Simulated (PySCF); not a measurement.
Spin–spin coupling calculation, with input and output: C7H12

The run: spin–spin coupling calculation of C7H12. Method and program: B3LYP/6-31G* H:pcJ-1 indirect spin-spin coupling, non-relativistic, gas phase (PySCF 2.14.0).

The geometry comes from this level: GFN2-xTB, coordinate held.

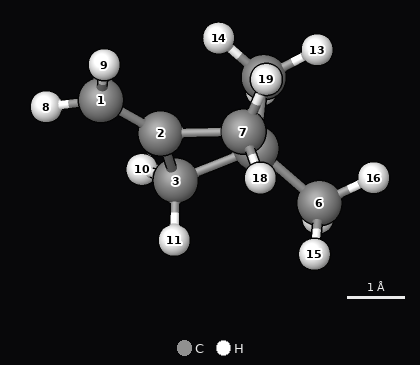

*The structure as given in the input (ball-and-stick view, seen at a tilt; atoms are numbered from 1 in the order of the input).*

Bond lengths as drawn: C–C 1.31 to 1.55 Å and C–H 1.08 to 1.09 Å.

Input
```
{"job": {"kind": "j", "xc": "B3LYP", "basis": {"default": "6-31G*", "H": "pcJ-1"}, "nuclei": ["H"], "every": 2, "pop": false}, "charge": 0, "multiplicity": 1}
C      2.506349    -0.801265     0.689458
C      1.390295    -0.483722     0.071692
C      0.102592    -1.202916    -0.219323
C     -0.578319     0.186174    -0.171350
C     -1.067275     0.533641     1.225893
C     -1.667924     0.441655    -1.201557
C      0.809468     0.800735    -0.470947
H      2.680448    -1.796415     1.064137
H      3.290576    -0.079903     0.849584
H     -0.227433    -1.952644     0.498955
H      0.089658    -1.632174    -1.219732
H     -1.935405    -0.070795     1.482283
H     -1.352234     1.583000     1.275538
H     -0.288419     0.350534     1.962646
H     -1.322675     0.194160    -2.203180
H     -1.961883     1.489562    -1.189107
H     -2.545174    -0.163808    -0.981451
H      0.989608     0.911865    -1.538444
H      1.073905     1.725995     0.038858
```

The first line tells a small driver script what to run in PySCF; the rest is the geometry in Å.

Run on 1 CPU thread, shared host.

Run as:
```bash
OMP_NUM_THREADS=1 python <driver script> task.json out
```

The program's output
```
coarse grid: 15048 points
cycle   1  E = -273.9183441708  dE =  7.806e-01  |g| = 5.231e-01  |ddm| = 3.606e+00
cycle   2  E = -273.9012238773  dE =  1.712e-02  |g| = 5.829e-01  |ddm| = 1.152e+00
cycle   3  E = -273.9958980601  dE = -9.467e-02  |g| = 5.009e-02  |ddm| = 6.798e-01
cycle   4  E = -273.9961840741  dE = -2.860e-04  |g| = 3.606e-02  |ddm| = 9.120e-02
cycle   5  E = -273.9964927610  dE = -3.087e-04  |g| = 9.156e-03  |ddm| = 3.881e-02
cycle   6  E = -273.9965132259  dE = -2.046e-05  |g| = 2.467e-03  |ddm| = 9.537e-03
cycle   7  E = -273.9965146939  dE = -1.468e-06  |g| = 1.946e-04  |ddm| = 2.324e-03
final grid: 142920 points
cycle   8  E = -273.9413889849  dE = -5.695e-05  |g| = 7.529e-03  |ddm| = 3.721e-02
cycle   9  E = -273.9413817738  dE =  7.211e-06  |g| = 9.117e-03  |ddm| = 1.712e-02
cycle  10  E = -273.9414039938  dE = -2.222e-05  |g| = 1.273e-03  |ddm| = 1.071e-02
cycle  11  E = -273.9414043873  dE = -3.934e-07  |g| = 2.898e-04  |ddm| = 1.441e-03
cycle  12  E = -273.9414044049  dE = -1.762e-08  |g| = 1.270e-04  |ddm| = 3.099e-04
cycle  13  E = -273.9414044089  dE = -3.977e-09  |g| = 1.473e-05  |ddm| = 1.262e-04
cycle  14  E = -273.9414044089  dE = -4.843e-11  |g| = 2.870e-06  |ddm| = 1.910e-05
```

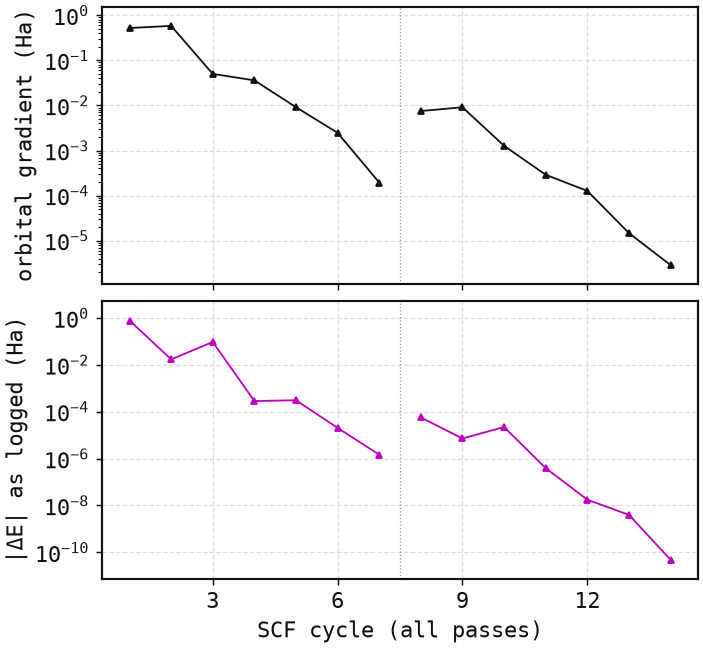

*Convergence of the self-consistent field: orbital gradient and size of the energy change against the SCF cycle. The dotted line marks the change from a coarse to the final integration grid.*

The first 7 cycles use a coarse grid, the final grid takes over at cycle 8, and the field converges after 14 cycles in all.

```
converged SCF energy = -273.9414044089

Indirect spin-spin couplings (Hz)
  i      j    bonds     total        FC       PSO       DSO        SD
  7 H    8 H    2     -1.580    -0.934     2.856    -3.501         -
  7 H    9 H    4     -1.345    -1.441    -0.414     0.509         -
  7 H   10 H    4     -3.381    -3.120     0.395    -0.656         -
  7 H   11 H    6     -0.170     0.041     0.435    -0.645         -
  7 H   12 H    6     -0.304     0.029     0.714    -1.047         -
  7 H   14 H    6     -0.247     0.013     0.568    -0.828         -
  7 H   17 H    4     -3.914    -3.329     1.023    -1.608         -
  7 H   18 H    4     -2.534    -1.916     0.982    -1.600         -
  8 H    9 H    4     -2.546    -1.925     0.984    -1.605         -
  8 H   10 H    4     -3.986    -3.399     1.025    -1.611         -
  8 H   11 H    6     -0.305     0.028     0.714    -1.046         -
  8 H   12 H    6     -0.168     0.043     0.436    -0.648         -
  8 H   14 H    6     -0.246     0.013     0.568    -0.828         -
  8 H   17 H    4     -3.308    -3.048     0.392    -0.652         -
  8 H   18 H    4     -1.328    -1.423    -0.410     0.506         -
  9 H   10 H    2    -14.515   -14.223     1.827    -2.118         -
  9 H   13 H    4      0.204    -0.041    -0.544     0.789         -
  9 H   14 H    4     -0.459    -0.116     0.806    -1.149         -
  9 H   15 H    4     -0.588    -0.089     1.170    -1.669         -
  9 H   16 H    4     -0.264    -0.249    -0.004    -0.011         -
  9 H   17 H    4     -2.807    -2.109     1.479    -2.177         -
  9 H   18 H    4      6.053     6.667     1.368    -1.982         -
 10 H   11 H    4     -0.549    -0.207     0.809    -1.150         -
 10 H   12 H    4      1.815     2.351     1.330    -1.865         -
 10 H   13 H    4     -0.486     0.036     1.213    -1.735         -
 10 H   14 H    4      0.261    -0.266    -1.154     1.681         -
 10 H   16 H    4     -0.304    -0.326    -0.030     0.052         -
 10 H   17 H    4     -1.927    -2.105    -0.398     0.575         -
 10 H   18 H    4     -2.793    -2.095     1.479    -2.177         -
 11 H   12 H    2    -13.517   -13.097     1.983    -2.403         -
 11 H   13 H    2    -13.638   -13.219     1.893    -2.311         -
 11 H   14 H    4     -0.343     0.124     1.066    -1.532         -
 11 H   15 H    4     -0.405    -0.244     0.357    -0.519         -
 11 H   16 H    4      0.259    -0.147    -0.978     1.383         -
 11 H   17 H    4      1.832     2.368     1.330    -1.866         -
 12 H   13 H    2    -13.597   -13.177     1.896    -2.316         -
 12 H   14 H    4     -0.343     0.123     1.066    -1.533         -
 12 H   15 H    4      0.259    -0.146    -0.976     1.381         -
 12 H   16 H    4     -0.405    -0.243     0.357    -0.518         -
 12 H   17 H    4     -0.547    -0.204     0.810    -1.153         -
 13 H   14 H    4      3.273     3.808     1.325    -1.860         -
 13 H   15 H    4     -0.380     0.079     1.052    -1.510         -
 13 H   16 H    4     -0.380     0.079     1.051    -1.510         -
 13 H   17 H    4     -0.485     0.037     1.212    -1.735         -
 13 H   18 H    4      0.204    -0.041    -0.545     0.791         -
 14 H   15 H    2    -13.379   -12.935     1.994    -2.437         -
 14 H   16 H    2    -13.367   -12.923     1.994    -2.438         -
 14 H   17 H    4      0.262    -0.263    -1.151     1.676         -
 14 H   18 H    4     -0.461    -0.116     0.808    -1.153         -
 15 H   16 H    2    -14.040   -13.608     2.031    -2.463         -
 15 H   17 H    4     -0.307    -0.327    -0.027     0.047         -
 15 H   18 H    4     -0.265    -0.248     0.001    -0.018         -
 16 H   18 H    4     -0.576    -0.076     1.171    -1.671         -
 17 H   18 H    2    -14.305   -14.007     1.835    -2.132         -
```

Summary

| quantity | value |
| --- | --- |
| outcome | converged |
| total energy | −273.941404 hartree |
| HOMO | −6.63 eV |
| LUMO | 0.60 eV |
| dipole moment | 0.52 D |
| wall time | 38 s |
| peak memory | 0.95 GiB |

Hardware used: one thread of Arm Neoverse V1. The machine was shared with other jobs.
